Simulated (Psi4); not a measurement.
**CAM-B3LYP/cc-pVDZ run of C4H6 (SMILES CC#CC)**

What is the energy change on altering one bond length of C4H6 at CAM-B3LYP/cc-pVDZ? 

The calculation is run with Psi4 1.11.

**1. The structure to begin with**

C4H6: 10 atoms, total charge 0, spin state singlet. As SMILES, `CC#CC`. Geometry: relaxed at PBE0-D4/def2-TZVP.

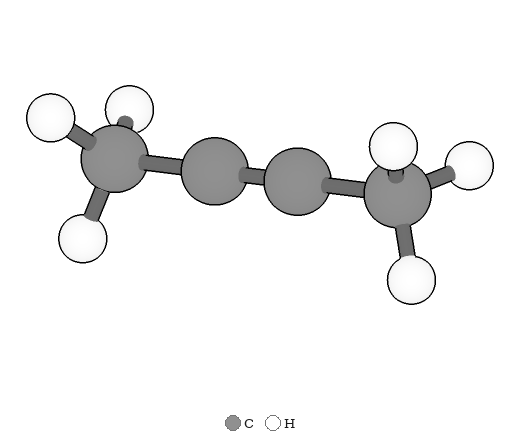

The structure, seen from a chosen angle (carbon grey, hydrogen white).

**2. A single-point energy at CAM-B3LYP/cc-pVDZ**

File job.py:

```python
import psi4

psi4.set_memory(1600000000)
psi4.set_num_threads(1)
psi4.set_output_file('c4h6.out', False)

geom = psi4.geometry("""
C     -0.988400     1.211300    -1.318100
C     -0.283900     0.351000    -0.385600
C      0.299800    -0.361500     0.386500
C      1.005100    -1.221500     1.318700
H     -1.555600     0.623200    -2.044200
H     -1.691300     1.865400    -0.795800
H     -0.291300     1.844700    -1.872600
H      2.083000    -1.195200     1.139600
H      0.830200    -0.909200     2.351500
H      0.675500    -2.259300     1.223000
symmetry c1
""")

psi4.set_options({
    'basis': 'cc-pVDZ',
    'reference': 'rks',
    'puream': True,
    'e_convergence': 1e-09,
    'd_convergence': 1e-08,
    'scf_type': 'pk',
    'dft_radial_points': 99,
    'dft_spherical_points': 590,
})

energy_value = psi4.energy("cam-b3lyp")
print('E =', round(energy_value, 9))
for k, v in sorted(psi4.core.scalar_variables().items()):
    print(f'{k:45s} {v:18.10f}')
```

Started as:

```console
$ python job.py
```

c4h6.out, shortened:

```text
[...]
  Running in c1 symmetry.
[...]
  Nuclear repulsion =  100.368215738223157
[...]
  Multiplicity = 1
[...]
  Nalpha       = 15
  Nbeta        = 15
[...]
    Number of basis functions: 86
[...]
   @RKS iter   1:  -155.65387066569787   -5.53873e-01   7.18816e-03 ADIIS/DIIS
[...]
   @RKS iter  10:  -155.88068874778875   -5.94014e-12   2.27803e-09 DIIS
[...]
    Orbital Energies [Eh]
    ---------------------
    Doubly Occupied:
       1A    -10.272103     2A    -10.272083     3A    -10.242532
       4A    -10.240099     5A     -0.863483     6A     -0.823480
       7A     -0.742014     8A     -0.545039     9A     -0.498194
      10A     -0.496476    11A     -0.496457    12A     -0.481269
      13A     -0.481248    14A     -0.304576    15A     -0.304573
[...]
  @RKS Final Energy:  -155.88068874778875
   => Energetics <=
    Nuclear Repulsion Energy =            100.3682157382231566
    One-Electron Energy =                -406.7036552823594775
    Two-Electron Energy =                 167.5973932442208536
    DFT Exchange-Correlation Energy =     -17.1426424478732962
    Empirical Dispersion Energy =           0.0000000000000000
    VV10 Nonlocal Energy =                  0.0000000000000000
    Total Energy =                       -155.8806887477887528
[...]
 Multipole Moments:
 ------------------------------------------------------------------------------------
     Multipole            Electronic (a.u.)      Nuclear  (a.u.)        Total (a.u.)
 ------------------------------------------------------------------------------------
 L = 1.  Multiply by 2.5417464519 to convert [e a0] to [Debye]
 Dipole X            :         -0.0010329            0.0013321            0.0002992
 Dipole Y            :         -0.0004167            0.0005412            0.0001244
 Dipole Z            :          0.0005058           -0.0006244           -0.0001186
 Magnitude           :                                                    0.0003451
[...]
```

The script printed:

```text
E = -155.880688748
CURRENT ENERGY                                   -155.8806887478
CURRENT REFERENCE ENERGY                         -155.8806887478
DD SOLVATION ENERGY                                 0.0000000000
DFT FUNCTIONAL TOTAL ENERGY                      -155.8806887478
DFT TOTAL ENERGY                                 -155.8806887478
DFT VV10 ENERGY                                     0.0000000000
DFT XC ENERGY                                     -17.1426424479
GRID ELECTRONS ALPHA                               15.0000000317
GRID ELECTRONS BETA                                15.0000000317
GRID ELECTRONS TOTAL                               30.0000000634
NUCLEAR REPULSION ENERGY                          100.3682157382
ONE-ELECTRON ENERGY                              -406.7036552824
PCM POLARIZATION ENERGY                             0.0000000000
PE ENERGY                                           0.0000000000
SCF ITERATION ENERGY                             -155.8806887478
SCF ITERATIONS                                     10.0000000000
SCF TOTAL ENERGY                                 -155.8806887478
TWO-ELECTRON ENERGY                               167.5973932442
XC GRID RADIAL POINTS                              99.0000000000
XC GRID SPHERICAL POINTS                          590.0000000000
XC GRID TOTAL POINTS                           552022.0000000000
```

Run time: 16 s. Hardware: 1 thread of Intel Xeon 6975P-C (Granite Rapids), shared host; peak memory 0.97 GiB.

**3. The distorted shape**

File input.dat:

```
memory 1.6 GB

molecule system {
  0 1
  C     -1.833776     2.243631    -2.437069
  C     -0.283900     0.351000    -0.385600
  C      0.299800    -0.361500     0.386500
  C      1.005100    -1.221500     1.318700
  H     -2.400976     1.655531    -3.163169
  H     -2.536676     2.897731    -1.914769
  H     -1.136676     2.877031    -2.991569
  H      2.083000    -1.195200     1.139600
  H      0.830200    -0.909200     2.351500
  H      0.675500    -2.259300     1.223000
  units angstrom
  symmetry c1
  no_reorient
  no_com
}

set globals {
  basis                cc-pVDZ
  puream               true
  e_convergence        1e-09
  d_convergence        1e-08
  scf_type             pk
  dft_radial_points    99
  dft_spherical_points 590
}

e, wfn = energy('cam-b3lyp', return_wfn=True)
oeprop(wfn, 'QUADRUPOLE', 'MAYER_INDICES', 'LOWDIN_CHARGES', title='CAM-B3LYP')
```

Started as:

```console
$ psi4 -n 1 input.dat output.dat
```

output.dat, shortened:

```text
[...]
  Running in c1 symmetry.
[...]
  Nuclear repulsion =   84.645854054160026
[...]
  Multiplicity = 1
[...]
  Nalpha       = 15
  Nbeta        = 15
[...]
    Number of basis functions: 86
[...]
   @RKS iter   1:  -155.34938614772656   -8.98383e-01   7.23950e-03 DIIS/ADIIS
[...]
   @RKS iter  13:  -155.62845698313399   -1.41199e-10   8.98105e-09 DIIS
[...]
    Orbital Energies [Eh]
    ---------------------
    Doubly Occupied:
       1A    -10.370033     2A    -10.261208     3A    -10.246383
       4A    -10.226319     5A     -0.835764     6A     -0.812883
       7A     -0.745159     8A     -0.519863     9A     -0.519841
      10A     -0.514526    11A     -0.477645    12A     -0.477621
      13A     -0.327214    14A     -0.295753    15A     -0.295752
[...]
  @RKS Final Energy:  -155.62845698313399
   => Energetics <=
    Nuclear Repulsion Energy =             84.6458540541600257
    One-Electron Energy =                -375.1453232303305754
    Two-Electron Energy =                 151.8337646412943513
    DFT Exchange-Correlation Energy =     -16.9627524482577634
    Empirical Dispersion Energy =           0.0000000000000000
    VV10 Nonlocal Energy =                  0.0000000000000000
    Total Energy =                       -155.6284569831339866
[...]
 Multipole Moments:
 ------------------------------------------------------------------------------------
     Multipole            Electronic (a.u.)      Nuclear  (a.u.)        Total (a.u.)
 ------------------------------------------------------------------------------------
 L = 1.  Multiply by 2.5417464519 to convert [e a0] to [Debye]
 Dipole X            :         13.2755308          -13.9127004           -0.6371696
 Dipole Y            :        -16.4867567           17.2652541            0.7784974
 Dipole Z            :         18.1671719          -19.0110625           -0.8438905
 Magnitude           :                                                    1.3130859
 L = 2.  Multiply by 1.3450342976 to convert [e a0^2] to [Debye ang]
 Quadrupole XX       :       -179.7611825          165.1135482          -14.6476344
 Quadrupole XY       :        182.3288449         -188.0764184           -5.7475735
[...]
```

Wall time 18 s (1 thread of Intel Xeon 6975P-C (Granite Rapids), shared host); peak memory 0.92 GiB.

**4. Summary of results**

Level: CAM-B3LYP/cc-pVDZ.

| quantity | value |
| --- | --- |
| first shape: total energy | -155.88069 Eh |
| first shape: dipole moment | 0.00 D |
| first shape: HOMO energy | -8.29 eV |
| first shape: LUMO energy | 3.12 eV |
| first shape: HOMO–LUMO gap | 11.41 eV |
| distorted shape: total energy | -155.62846 Eh |
| distorted shape: dipole moment | 3.34 D |
| distorted shape: HOMO energy | -8.05 eV |
| distorted shape: LUMO energy | -3.78 eV |
| distorted shape: HOMO–LUMO gap | 4.26 eV |
| energy change with the C1–C2 bond stretched from 1.451 to 3.193 Å | 6.864 eV |

In words: One bond (distorted shape) is far stretched, which a spin-restricted single reference describes badly; a broken-symmetry solution may lie lower. With the C1–C2 bond stretched from 1.451 to 3.193 Å the energy rises by 6.86 eV (662 kJ/mol). The first shape isn't relaxed at this level, so the change isn't measured from a minimum. A restricted reference can't describe the breaking bond well at this length.
